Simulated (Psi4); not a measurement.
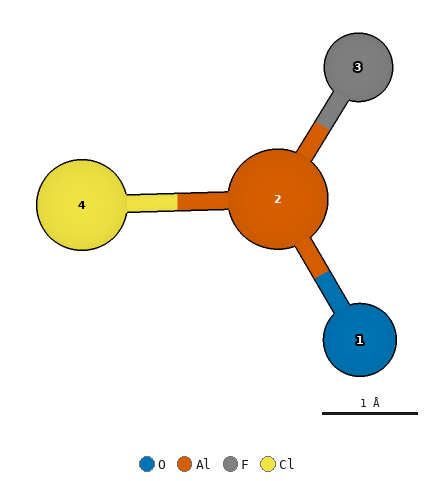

**Figure 1.** The structure as given in the input (ball-and-stick view, seen on its broad side; atoms are numbered from 1 in the order of the input). Sticks mark near contacts.

**Single-point calculation of AlClOF**

System: AlClOF, multiplicity 2, SMILES [O][Al]([F])[Cl].
Method: MP2/6-311+G**, UHF, ddPCM solvent tetrahydrofuran (Psi4 1.11).

The geometry comes from this level: PBE0-D4/def2-TZVP.

Input (alclfo.py)
```python
import psi4

psi4.set_memory(1600000000)
psi4.set_num_threads(1)
psi4.core.set_output_file('alclfo.out', False)

geom = psi4.geometry("""
0 2
O
Al 1 1.724203
F 2 1.632232 1 118.6296
Cl 2 2.063216 3 122.92589 1 -179.99948
symmetry c1
""")

options = {'basis': '6-311+G**', 'reference': 'uhf', 'scf_type': 'df', 'freeze_core': True, 'mp2_type': 'df', 'ddx': True, 'ddx_model': 'pcm', 'ddx_solvent': 'tetrahydrofuran', 'ddx_radii_set': 'uff'}
psi4.set_options(options)

e_tot, wfn = psi4.energy("mp2", return_wfn=True)
print('E =', round(e_tot, 9))
for k, v in sorted(psi4.core.scalar_variables().items()):
    print(f'{k:45s} {v:18.10f}')
```

Run as:
```bash
python alclfo.py
```

The program's output
```
PCM or DDX continuum solvation does not make use of molecular symmetry: further calculations in C1 point group.

   => Loading Basis Set <=

    Name: 6-311+G**
    Role: ORBITAL
    Keyword: BASIS

         ---------------------------------------------------------
                                   SCF
                              UHF Reference
                        1 Threads,   1525 MiB Core
         ---------------------------------------------------------

  ==> Geometry <==

    Molecular point group: c1
    Full point group: C1

    Geometry (in Angstrom), charge = 0, multiplicity = 2:

       Center              X                  Y                   Z               Mass
    ------------   -----------------  -----------------  -----------------  -----------------
         O           -0.000005669475    -0.373619534618    -1.947471659228    15.994914619570
         AL          -0.000005669475    -0.373619534618    -0.223268659228    26.981538530000
         F           -0.000005669475    -1.806287599440     0.558807755109    18.998403162730
         CL           0.000010047939     1.440522596648     0.759456424390    34.968852682000

  Running in c1 symmetry.

  Rotational constants: A =      0.23347  B =      0.10775  C =      0.07372 [cm^-1]
  Rotational constants: A =   6999.17637  B =   3230.22790  C =   2210.19076 [MHz]
  Nuclear repulsion =  186.705670359518507

  Charge       = 0
  Multiplicity = 2
  Electrons    = 47
  Nalpha       = 24
  Nbeta        = 23

  ==> Algorithm <==

  SCF Algorithm Type is DF.
  DIIS enabled.
  MOM disabled.
  Fractional occupation disabled.
  Guess Type is SAD.
  Energy threshold   = 1.00e-08
  Density threshold  = 1.00e-08
  Integral threshold = 1.00e-12

  ==> Primary Basis <==

  Basis Set: 6-311+G**
    Blend: 6-311+G**
    Number of shells: 48
    Number of basis functions: 104
    Number of Cartesian functions: 108
    Spherical Harmonics?: true
    Max angular momentum: 2

   => Loading Basis Set <=

    Name: (6-311+G** AUX)
    Role: JKFIT
    Keyword: DF_BASIS_SCF

  +----------------------------------------------------------------+
  |                                                                |
  |                        888      888 Y8b    d8Y                 |
  |                        888      888  Y8b  d8Y                  |
  |                        888      888   Y8888Y                   |
  |                    .d88888  .d88888    Y88Y                    |
  |                   d88  888 d88  888    d88b                    |
  |                   888  888 888  888   d8888b                   |
  |                   Y88b 888 Y88b 888  d8Y  Y8b                  |
  |                     Y88888   Y88888 d8Y    Y8b                 |
  |                                                                |
  |                              |
  |                         Version: 0.7.0                         |
  |                                                                |
  +----------------------------------------------------------------+
    enable_fmm              = True
    eta                     = 0.1
    fmm_local_lmax          = 6
    fmm_multipole_lmax      = 9
    incore                  = False
    jacobi_n_diis           = 20
    lmax                    = 9
    logfile                 =
    maxiter                 = 100
    n_lebedev               = 302
    n_proc                  = 1
    shift                   = 0.0
    solvent_kappa           = 0.0
    solvent_epsilon         = 7.4257
    solvent_epsilon_optical = 1.971
    tol                     = 1e-08

    DDX numerical integration setup:

    dft_block_scheme     = ATOMIC
    dft_nuclear_scheme   = BECKE
    dft_pruning_scheme   = ROBUST
    dft_radial_points    = 35
    dft_radial_scheme    = BECKE
    dft_spherical_points = 110

    Cavity sphere setup (in Angstrom):

    Charge       X            Y            Z          Radius
    ------   ----------   ----------   ----------   ----------
      8.00    -0.000006    -0.373620    -1.947472     1.925000
     13.00    -0.000006    -0.373620    -0.223269     2.474450
      9.00    -0.000006    -1.806288     0.558808     1.850200
     17.00     0.000010     1.440523     0.759456     2.170850

    Cavity sphere setup (in Bohr):

    Charge       X            Y            Z          Radius
    ------   ----------   ----------   ----------   ----------
      8.00    -0.000011    -0.706039    -3.680188     3.637723
     13.00    -0.000011    -0.706039    -0.421917     4.676033
      9.00    -0.000011    -3.413389     1.055994     3.496371
     17.00     0.000019     2.722193     1.435165     4.102312

  ==> Integral Setup <==

  DFHelper Memory: AOs need 0.042 GiB; user supplied 1.118 GiB.
  SCF_SUBTYPE=INCORE selected. In-core MEM_DF algorithm will be used.
  Using in-core AOs.

  ==> MemDFJK: Density-Fitted J/K Matrices <==

    J tasked:                   Yes
    K tasked:                   Yes
    wK tasked:                   No
    Memory [MiB]:              1144
    Algorithm:                 Core
    Schwarz Cutoff:           1E-12
    Mask sparsity (%):       7.1561
    Fitting Condition:        1E-10

   => Auxiliary Basis Set <=

  Basis Set: (6-311+G** AUX)
    Blend: HEAVY-AUG-CC-PVTZ-JKFIT
    Number of shells: 144
    Number of basis functions: 500
    Number of Cartesian functions: 622
    Spherical Harmonics?: true
    Max angular momentum: 4

  Minimum eigenvalue in the overlap matrix is 1.1921704528E-03.
  Reciprocal condition number of the overlap matrix is 1.8995347840E-04.
    Using symmetric orthogonalization.

  ==> Pre-Iterations <==

  SCF Guess: Superposition of Atomic Densities via on-the-fly atomic UHF (no occupation information).

   -------------------------
    Irrep   Nso     Nmo
   -------------------------
     A        104     104
   -------------------------
    Total     104     104
   -------------------------

  ==> Iterations <==

                           Total Energy        Delta E     RMS |[F,P]|

   @DF-UHF iter SAD:  -874.50035793706127   -8.74500e+02   0.00000e+00
   @DF-UHF iter   1:  -875.51605402332689   -1.01570e+00   7.67556e-03 DIIS/ADIIS
   @DF-UHF iter   2:  -875.45887544757397    5.71786e-02   9.46620e-03 DIIS/ADIIS
   @DF-UHF iter   3:  -875.85017287536948   -3.91297e-01   1.61370e-03 DIIS/ADIIS
   @DF-UHF iter   4:  -875.90070387215030   -5.05310e-02   1.36130e-03 DIIS/ADIIS
   @DF-UHF iter   5:  -875.92550756826358   -2.48037e-02   7.51119e-04 DIIS/ADIIS
   @DF-UHF iter   6:  -875.93703470830349   -1.15271e-02   2.11279e-04 DIIS/ADIIS
   @DF-UHF iter   7:  -875.93736122232497   -3.26514e-04   2.24531e-04 DIIS/ADIIS
   @DF-UHF iter   8:  -875.93799339200348   -6.32170e-04   1.12400e-04 DIIS/ADIIS
   @DF-UHF iter   9:  -875.93832329394297   -3.29902e-04   6.84592e-05 DIIS
   @DF-UHF iter  10:  -875.93860593318391   -2.82639e-04   5.33012e-05 DIIS
   @DF-UHF iter  11:  -875.93891324754634   -3.07314e-04   3.65075e-05 DIIS
   @DF-UHF iter  12:  -875.93902337119130   -1.10124e-04   1.34637e-05 DIIS
   @DF-UHF iter  13:  -875.93903385527551   -1.04841e-05   8.41938e-06 DIIS
   @DF-UHF iter  14:  -875.93903580635697   -1.95108e-06   2.08165e-06 DIIS
   @DF-UHF iter  15:  -875.93903591263791   -1.06281e-07   6.84634e-07 DIIS
   @DF-UHF iter  16:  -875.93903592179061   -9.15270e-09   2.50047e-07 DIIS
   @DF-UHF iter  17:  -875.93903592297897   -1.18837e-09   1.02957e-07 DIIS
   @DF-UHF iter  18:  -875.93903592311983   -1.40858e-10   4.99484e-08 DIIS
   @DF-UHF iter  19:  -875.93903592315951   -3.96767e-11   1.65971e-08 DIIS
   @DF-UHF iter  20:  -875.93903592315405    5.45697e-12   5.63669e-09 DIIS
  Energy and wave function converged.

  ==> Post-Iterations <==

   @Spin Contamination Metric:   6.530768236E-03
   @S^2 Expected:                7.500000000E-01
   @S^2 Observed:                7.565307682E-01
   @S   Expected:                5.000000000E-01
   @S   Observed:                5.000000000E-01

    Orbital Energies [Eh]
    ---------------------

    Alpha Occupied:

       1A   -104.844824     2A    -58.564588     3A    -26.288614
       4A    -20.629937     5A    -10.572610     6A     -8.040429
       7A     -8.038544     8A     -8.038503     9A     -4.972855
      10A     -3.290347    11A     -3.289765    12A     -3.288819
      13A     -1.577231    14A     -1.358946    15A     -1.106127
      16A     -0.713918    17A     -0.671887    18A     -0.658123
      19A     -0.652382    20A     -0.618377    21A     -0.568834
      22A     -0.553873    23A     -0.493044    24A     -0.490807

    Alpha Virtual:

      25A      0.000399    26A      0.041581    27A      0.078629
      28A      0.082039    29A      0.115656    30A      0.134669
      31A      0.136856    32A      0.149121    33A      0.166663
      34A      0.178187    35A      0.223792    36A      0.238751
      37A      0.275310    38A      0.279715    39A      0.294473
      40A      0.308717    41A      0.338706    42A      0.361986
      43A      0.380353    44A      0.383760    45A      0.399920
      46A      0.443065    47A      0.502495    48A      0.526304
      49A      0.579188    50A      0.604060    51A      0.619128
      52A      0.641587    53A      0.700733    54A      0.817505
      55A      0.917867    56A      0.929086    57A      0.948847
      58A      0.978246    59A      1.051316    60A      1.131341
      61A      1.141158    62A      1.157524    63A      1.220136
      64A      1.232430    65A      1.282615    66A      1.296992
      67A      1.375653    68A      1.579870    69A      1.599384
      70A      1.616762    71A      1.663914    72A      1.841570
      73A      2.286812    74A      2.610064    75A      2.624260
      76A      2.733922    77A      3.091199    78A      3.103927
      79A      3.191056    80A      3.223650    81A      3.564108
      82A      4.218329    83A      4.222624    84A      4.270222
      85A      4.300308    86A      4.522812    87A      4.872676
      88A      5.450150    89A      5.483179    90A      5.542195
      91A      6.939595    92A      6.981102    93A      6.988349
      94A      8.661340    95A      8.898958    96A      9.043196
      97A     10.363845    98A     26.686917    99A     26.727258
     100A     27.057738   101A     51.490585   102A     68.782906
     103A    122.942732   104A    219.217630

    Beta Occupied:

       1A   -104.844734     2A    -58.565048     3A    -26.288464
       4A    -20.591142     5A    -10.572516     6A     -8.040308
       7A     -8.038470     8A     -8.038232     9A     -4.973597
      10A     -3.290506    11A     -3.290387    12A     -3.289821
      13A     -1.576764    14A     -1.193836    15A     -1.104945
      16A     -0.711539    17A     -0.659951    18A     -0.658027
      19A     -0.588324    20A     -0.541799    21A     -0.518895
      22A     -0.490586    23A     -0.490253

    Beta Virtual:

      24A      0.000234    25A      0.035057    26A      0.043316
      27A      0.083115    28A      0.091029    29A      0.116054
      30A      0.136511    31A      0.137483    32A      0.154034
      33A      0.171269    34A      0.177653    35A      0.225126
      36A      0.253972    37A      0.279600    38A      0.288794
      39A      0.308003    40A      0.323515    41A      0.347665
      42A      0.369617    43A      0.381052    44A      0.398795
      45A      0.403038    46A      0.461621    47A      0.506940
      48A      0.531143    49A      0.580170    50A      0.603960
      51A      0.619819    52A      0.641096    53A      0.700478
      54A      0.820074    55A      0.916781    56A      0.935853
      57A      0.949971    58A      0.983367    59A      1.057534
      60A      1.132390    61A      1.143805    62A      1.167720
      63A      1.232586    64A      1.254378    65A      1.302338
      66A      1.347154    67A      1.434397    68A      1.581781
      69A      1.599702    70A      1.625159    71A      1.665632
      72A      1.875964    73A      2.288178    74A      2.610135
      75A      2.625233    76A      2.735815    77A      3.216101
      78A      3.225311    79A      3.246260    80A      3.307062
      81A      3.613098    82A      4.218634    83A      4.222958
      84A      4.270326    85A      4.301428    86A      4.523957
      87A      4.872731    88A      5.509084    89A      5.566055
      90A      5.577460    91A      6.939640    92A      6.981220
      93A      6.988864    94A      8.660895    95A      8.898854
      96A      9.043052    97A     10.363992    98A     26.686948
      99A     26.727409   100A     27.057816   101A     51.512765
     102A     68.782990   103A    122.942319   104A    219.217681

    Final Occupation by Irrep:
              A
    DOCC [    23 ]
    SOCC [     1 ]
    NA   [    24 ]
    NB   [    23 ]

  @DF-UHF Final Energy:  -875.93903592315405

   => Energetics <=

    Nuclear Repulsion Energy =            186.7056703595185070
    One-Electron Energy =               -1587.2317492029042114
    Two-Electron Energy =                 524.5964735210352501
    DD Solvation Energy =                 -0.0094306008036695
    Total Energy =                       -875.9390359231540515

  UHF NO Occupations:
  HONO-2 :   22  A 1.9988568
  HONO-1 :   23  A 1.9985834
  HONO-0 :   24  A 1.0000000
  LUNO+0 :   25  A 0.0014166
  LUNO+1 :   26  A 0.0011432
  LUNO+2 :   27  A 0.0006600
  LUNO+3 :   28  A 0.0000454

Computation Completed

Properties will be evaluated at   0.000000,   0.000000,   0.000000 [a0]

Properties computed using the SCF density matrix

 Multipole Moments:

 ------------------------------------------------------------------------------------
     Multipole            Electronic (a.u.)      Nuclear  (a.u.)        Total (a.u.)
 ------------------------------------------------------------------------------------

 L = 1.  Multiply by 2.5417464519 to convert [e a0] to [Debye]
 Dipole X            :         -0.0000163            0.0000014           -0.0000149
 Dipole Y            :         -0.6461551            0.7299738            0.0838187
 Dipole Z            :          1.1949355           -1.0246791            0.1702564
 Magnitude           :                                                    0.1897704

 ------------------------------------------------------------------------------------

	total time  =         12 seconds =       0.20 minutes

  //>>>>>>>>>>>>>>>>>>>>>>>>>>>>>>>>>>>//
  //               DFMP2               //
  //<<<<<<<<<<<<<<<<<<<<<<<<<<<<<<<<<<<//

   => Loading Basis Set <=

    Name: (6-311+G** AUX)
    Role: RIFIT
    Keyword: DF_BASIS_MP2

	 --------------------------------------------------------
	                          DF-MP2
	      2nd-Order Density-Fitted Moller-Plesset Theory
	              UMP2 Wavefunction,   1 Threads

	 --------------------------------------------------------

	 --------------------------------------------------------
	                 NBF =   104, NAUX =   506
	 --------------------------------------------------------
	   CLASS    FOCC     OCC    AOCC    AVIR     VIR    FVIR
	   ALPHA      12      24      12      80      80       0
	    BETA      12      23      11      81      81       0
	 --------------------------------------------------------

	-----------------------------------------------------------
	 ==================> DF-MP2 Energies <====================
	-----------------------------------------------------------
	 Reference Energy          =    -875.9390359231540515 [Eh]
	 Singles Energy            =      -0.0000000000000000 [Eh]
	 Same-Spin Energy          =      -0.1474279862395230 [Eh]
	 Opposite-Spin Energy      =      -0.4025364731427252 [Eh]
	 Correlation Energy        =      -0.5499644593822481 [Eh]
	 Total Energy              =    -876.4890003825363465 [Eh]
	-----------------------------------------------------------
	 ================> DF-SCS-MP2 Energies <==================
	-----------------------------------------------------------
	 SCS Same-Spin Scale       =       0.3333333333333333 [-]
	 SCS Opposite-Spin Scale   =       1.2000000000000000 [-]
	 SCS Same-Spin Energy      =      -0.0491426620798410 [Eh]
	 SCS Opposite-Spin Energy  =      -0.4830437677712702 [Eh]
	 SCS Correlation Energy    =      -0.5321864298511112 [Eh]
	 SCS Total Energy          =    -876.4712223530051460 [Eh]
	-----------------------------------------------------------

	total time  =          0 seconds =       0.00 minutes
```

Standard output
```
E = -876.489000383
CURRENT CORRELATION ENERGY                         -0.5499644594
CURRENT ENERGY                                   -876.4890003825
CURRENT REFERENCE ENERGY                         -875.9390359232
CUSTOM SCS-MP2 CORRELATION ENERGY                  -0.5321864299
CUSTOM SCS-MP2 TOTAL ENERGY                      -876.4712223530
DD SOLVATION ENERGY                                -0.0094306008
HF KINETIC ENERGY                                 875.8406042477
HF POTENTIAL ENERGY                             -1751.7796401708
HF TOTAL ENERGY                                  -875.9296053224
MP2 CORRELATION ENERGY                             -0.5499644594
MP2 DOUBLES ENERGY                                 -0.5499644594
MP2 OPPOSITE-SPIN CORRELATION ENERGY               -0.4025364731
MP2 SAME-SPIN CORRELATION ENERGY                   -0.1474279862
MP2 SINGLES ENERGY                                 -0.0000000000
MP2 TOTAL ENERGY                                 -876.4890003825
NUCLEAR REPULSION ENERGY                          186.7056703595
ONE-ELECTRON ENERGY                             -1587.2317492029
PCM POLARIZATION ENERGY                             0.0000000000
PE ENERGY                                           0.0000000000
SCF ITERATION ENERGY                             -875.9390359232
SCF ITERATIONS                                     20.0000000000
SCF TOTAL ENERGY                                 -875.9390359232
SCS-MP2 CORRELATION ENERGY                         -0.5321864299
SCS-MP2 TOTAL ENERGY                             -876.4712223530
TWO-ELECTRON ENERGY                               524.5964735210
```

Results in brief

- outcome: converged
- total energy: −876.489000 hartree
- SCF energy: −875.939036 hartree
- MP2 energy: −876.489000 hartree
- correlation energy: −0.549964 hartree
- solvation energy: −0.009431 hartree
- basis functions: 104
- ⟨S²⟩: 0.757
- hardware: 1 thread of Intel Xeon (Sapphire Rapids), 16 GiB of memory available, shared host
- wall time: 14 s
- peak memory: 0.25 GiB
